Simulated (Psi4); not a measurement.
# Single-point calculation, with input and output: GaHSF$_{2}$

The run: single-point calculation of GaHSF$_{2}$. Method and program: PBE/def2-TZVP, RKS (Psi4 1.11).

The geometry comes from this level: PBE0-D4/def2-TZVP.

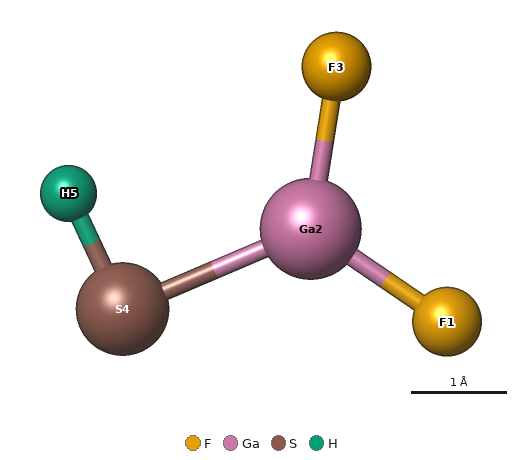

The structure as given in the input (ball-and-stick view, seen on its broad side; atoms are numbered from 1 in the order of the input). Sticks mark near contacts. Bond lengths as drawn: F–Ga 1.74 Å, Ga–S 2.16 Å and H–S 1.35 Å.

### Input (job.in)
```
memory 1.6 GB

molecule {
  0 1
  F     -0.326400    -1.486100     1.658600
  Ga     0.142700    -0.389000     0.397700
  F      1.855700    -0.271200     0.121400
  S     -1.298500     0.749200    -0.745600
  H     -0.323600     1.323500    -1.473600
  units angstrom
  symmetry c1
}

set {
  basis def2-TZVP
  scf_type df
  diis_max_vecs 4
}

energy_value = energy("pbe")
```

Machine: 1 thread of INTEL XEON PLATINUM @ 2.10GHz (Emerald Rapids), 24 GiB of memory available, shared host.

Run as:
```bash
psi4 -i job.in -o job.out -n 1
```

### What the program printed
```
Psi4 1.11 release

   => Loading Basis Set <=

    Name: DEF2-TZVP
    Role: ORBITAL
    Keyword: BASIS

         ---------------------------------------------------------
                                   SCF
                              RKS Reference
                        1 Threads,   1525 MiB Core
         ---------------------------------------------------------

  ==> Geometry <==

    Molecular point group: c1
    Full point group: C1

    Geometry (in Angstrom), charge = 0, multiplicity = 1:

       Center              X                  Y                   Z               Mass
    ------------   -----------------  -----------------  -----------------  -----------------
         F           -0.305300062323    -1.236564318341     1.401954061179    18.998403162730
         GA           0.163799937677    -0.139464318341     0.141054061179    68.925573500000
         F            1.876799937677    -0.021664318341    -0.135245938821    18.998403162730
         S           -1.277400062323     0.998735681659    -1.002245938821    31.972071174400
         H           -0.302500062323     1.573035681659    -1.730245938821     1.007825032230

  Running in c1 symmetry.

  Rotational constants: A =      0.20203  B =      0.09453  C =      0.06440 [cm^-1]
  Rotational constants: A =   6056.78970  B =   2833.79536  C =   1930.54842 [MHz]
  Nuclear repulsion =  365.687830020278000

  Charge       = 0
  Multiplicity = 1
  Electrons    = 66
  Nalpha       = 33
  Nbeta        = 33

  ==> Algorithm <==

  SCF Algorithm Type is DF.
  DIIS enabled.
  MOM disabled.
  Fractional occupation disabled.
  Guess Type is SAD.
  Energy threshold   = 1.00e-06
  Density threshold  = 1.00e-06
  Integral threshold = 1.00e-12

  ==> Primary Basis <==

  Basis Set: DEF2-TZVP
    Blend: DEF2-TZVP
    Number of shells: 55
    Number of basis functions: 153
    Number of Cartesian functions: 175
    Spherical Harmonics?: true
    Max angular momentum: 3

  ==> DFT Potential <==

   => LibXC <=

    Version 7.1.2

   => Composite Functional: PBE <=

    PBE GGA Exchange-Correlation Functional

    Deriv               =              1
    GGA                 =           TRUE
    Meta                =          FALSE

    Exchange Hybrid     =          FALSE
    MP2 Hybrid          =          FALSE

   => Exchange Functionals <=

    1.0000     XC_GGA_X_PBE

   => Correlation Functionals <=

    1.0000     XC_GGA_C_PBE

   => LibXC Density Thresholds  <==

    XC_GGA_C_PBE:  1.00E-12
    XC_GGA_X_PBE:  1.00E-15

   => Molecular Quadrature <=

    Radial Scheme          =       TREUTLER
    Pruning Scheme         =           NONE
    Nuclear Scheme         =       TREUTLER

    Blocking Scheme        =         OCTREE
    BS radius alpha        =              1
    Pruning alpha          =              1
    Radial Points          =             75
    Spherical Points       =            302
    Total Points           =         108470
    Total Blocks           =            872
    Max Points             =            256
    Max Functions          =            142
    Weights Tolerance      =       1.00E-15

   => Loading Basis Set <=

    Name: (DEF2-TZVP AUX)
    Role: JKFIT
    Keyword: DF_BASIS_SCF

  ==> Integral Setup <==

  DFHelper Memory: AOs need 0.101 GiB; user supplied 0.796 GiB.
  SCF_SUBTYPE=INCORE selected. In-core MEM_DF algorithm will be used.
  Using in-core AOs.

  ==> MemDFJK: Density-Fitted J/K Matrices <==

    J tasked:                   Yes
    K tasked:                    No
    wK tasked:                   No
    Memory [MiB]:               814
    Algorithm:                 Core
    Schwarz Cutoff:           1E-12
    Mask sparsity (%):       5.9464
    Fitting Condition:        1E-10

   => Auxiliary Basis Set <=

  Basis Set: (DEF2-TZVP AUX)
    Blend: DEF2-UNIVERSAL-JKFIT
    Number of shells: 154
    Number of basis functions: 566
    Number of Cartesian functions: 732
    Spherical Harmonics?: true
    Max angular momentum: 5

  Cached 100.0% of DFT collocation blocks in 0.322 [GiB].

  Minimum eigenvalue in the overlap matrix is 5.7458027620E-03.
  Reciprocal condition number of the overlap matrix is 1.2112457221E-03.
    Using symmetric orthogonalization.

  ==> Pre-Iterations <==

  SCF Guess: Superposition of Atomic Densities via on-the-fly atomic UHF (no occupation information).

   -------------------------
    Irrep   Nso     Nmo
   -------------------------
     A        153     153
   -------------------------
    Total     153     153
   -------------------------

  ==> Iterations <==

                           Total Energy        Delta E     RMS |[F,P]|

   @DF-RKS iter SAD: -2519.73790265623438   -2.51974e+03   0.00000e+00
   @DF-RKS iter   1: -2520.69472454668585   -9.56822e-01   2.25195e-02 ADIIS/DIIS
   @DF-RKS iter   2: -2465.02436654338271    5.56704e+01   6.73115e-02 ADIIS/DIIS
   @DF-RKS iter   3: -2522.67569581728822   -5.76513e+01   8.98296e-03 ADIIS/DIIS
   @DF-RKS iter   4: -2522.84935455695313   -1.73659e-01   2.02849e-03 ADIIS/DIIS
   @DF-RKS iter   5: -2522.90116425197130   -5.18097e-02   1.01384e-03 ADIIS/DIIS
   @DF-RKS iter   6: -2522.91105338452780   -9.88913e-03   3.83603e-04 ADIIS/DIIS
   @DF-RKS iter   7: -2522.91197833601609   -9.24951e-04   2.13536e-04 ADIIS/DIIS
   @DF-RKS iter   8: -2522.91232855662065   -3.50221e-04   2.47705e-05 DIIS
   @DF-RKS iter   9: -2522.91232867218423   -1.15564e-07   2.19206e-05 DIIS
   @DF-RKS iter  10: -2522.91233377968729   -5.10750e-06   1.03156e-05 DIIS
   @DF-RKS iter  11: -2522.91233459141722   -8.11730e-07   2.43958e-06 DIIS
   @DF-RKS iter  12: -2522.91233454005851    5.13587e-08   3.48285e-06 DIIS
   @DF-RKS iter  13: -2522.91233462132868   -8.12702e-08   1.42978e-06 DIIS
   @DF-RKS iter  14: -2522.91233463071148   -9.38280e-09   6.02210e-07 DIIS
  Energy and wave function converged.

  ==> Post-Iterations <==

   Electrons on quadrature grid:
      Ntotal   =   65.9999737881 ; deviation = -2.621e-05

    Orbital Energies [Eh]
    ---------------------

    Doubly Occupied:

       1A   -370.982048     2A    -88.081114     3A    -45.375869
       4A    -40.221502     5A    -40.216691     6A    -40.216162
       7A    -24.234033     8A    -24.233983     9A     -7.708359
      10A     -5.728957    11A     -5.726456    12A     -5.721002
      13A     -5.318785    14A     -3.651712    15A     -3.641314
      16A     -3.640704    17A     -1.056935    18A     -1.051793
      19A     -0.788471    20A     -0.782233    21A     -0.781947
      22A     -0.777227    23A     -0.770919    24A     -0.688452
      25A     -0.451025    26A     -0.404841    27A     -0.379594
      28A     -0.359614    29A     -0.359477    30A     -0.341729
      31A     -0.335580    32A     -0.317422    33A     -0.269624

    Virtual:

      34A     -0.096279    35A     -0.059333    36A     -0.036533
      37A      0.016832    38A      0.055853    39A      0.111053
      40A      0.135619    41A      0.154716    42A      0.158025
      43A      0.169428    44A      0.202474    45A      0.205031
      46A      0.217366    47A      0.257982    48A      0.260947
      49A      0.307471    50A      0.330899    51A      0.366741
      52A      0.382284    53A      0.427204    54A      0.437369
      55A      0.442752    56A      0.538342    57A      0.570296
      58A      0.584827    59A      0.618126    60A      0.636850
      61A      0.675682    62A      0.740946    63A      0.752848
      64A      0.754735    65A      0.757659    66A      0.811555
      67A      0.869962    68A      0.876742    69A      0.913904
      70A      0.930039    71A      0.938673    72A      0.943022
      73A      0.987158    74A      1.018829    75A      1.058966
      76A      1.102730    77A      1.168430    78A      1.273692
      79A      1.363861    80A      1.382665    81A      1.447156
      82A      1.464176    83A      1.508910    84A      1.534181
      85A      1.611209    86A      1.646868    87A      1.708031
      88A      1.716953    89A      1.759244    90A      1.860240
      91A      1.900062    92A      1.916608    93A      1.948434
      94A      1.984241    95A      2.002915    96A      2.038117
      97A      2.065814    98A      2.069730    99A      2.109573
     100A      2.151369   101A      2.185698   102A      2.256345
     103A      2.292173   104A      2.306198   105A      2.355249
     106A      2.395373   107A      2.502375   108A      2.539027
     109A      2.593974   110A      2.622605   111A      2.827144
     112A      3.085810   113A      3.168456   114A      3.193081
     115A      3.266337   116A      3.322700   117A      3.336041
     118A      3.352114   119A      3.769279   120A      3.849364
     121A      4.090380   122A      4.120889   123A      5.280748
     124A      6.733021   125A      6.739978   126A      6.744018
     127A      6.745954   128A      6.747011   129A      6.750048
     130A      6.752952   131A      6.755694   132A      6.763766
     133A      6.769710   134A      6.773176   135A      6.793710
     136A      6.830714   137A      6.844150   138A      8.117166
     139A      8.142591   140A      8.156566   141A      8.163152
     142A      8.337833   143A      8.355602   144A      8.384703
     145A      8.486955   146A      8.632554   147A      8.651411
     148A      8.659237   149A      8.762831   150A      8.950697
     151A     18.544415   152A     56.290883   153A     56.389688

    Final Occupation by Irrep:
              A
    DOCC [    33 ]
    NA   [    33 ]
    NB   [    33 ]

  @DF-RKS Final Energy: -2522.91233463071148

   => Energetics <=

    Nuclear Repulsion Energy =            365.6878300202779997
    One-Electron Energy =               -4242.5264781048836085
    Two-Electron Energy =                1475.3903585593861862
    DFT Exchange-Correlation Energy =    -121.4640451054922181
    Empirical Dispersion Energy =           0.0000000000000000
    VV10 Nonlocal Energy =                  0.0000000000000000
    Total Energy =                      -2522.9123346307114844

Computation Completed

Properties will be evaluated at   0.000000,   0.000000,   0.000000 [a0]

Properties computed using the SCF density matrix

 Multipole Moments:

 ------------------------------------------------------------------------------------
     Multipole            Electronic (a.u.)      Nuclear  (a.u.)        Total (a.u.)
 ------------------------------------------------------------------------------------

 L = 1.  Multiply by 2.5417464519 to convert [e a0] to [Debye]
 Dipole X            :          2.5582435           -2.8716356           -0.3133921
 Dipole Y            :         -3.0539744            3.6005991            0.5466247
 Dipole Z            :          3.1829737           -3.7664735           -0.5834999
 Magnitude           :                                                    0.8587696

 ------------------------------------------------------------------------------------

	total time  =          6 seconds =       0.10 minutes

    Psi4 run time: 0:00:06.50
```

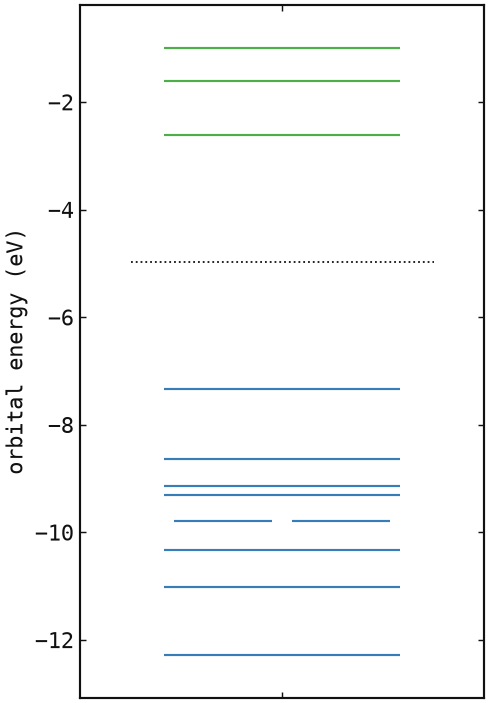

Orbital energies near the frontier; the dotted line parts filled from empty levels, and levels within 0.02 eV of each other stand side by side. Highest filled −7.34 eV, lowest empty −2.62 eV, 4.72 eV apart.

### Key numbers

```csv
quantity,value
outcome,converged
total energy,−2522.912335 hartree
basis functions,153
HOMO,−7.34 eV
LUMO,−2.62 eV
dipole moment,2.18 D
wall time,7.5 s
peak memory,0.65 GiB
```
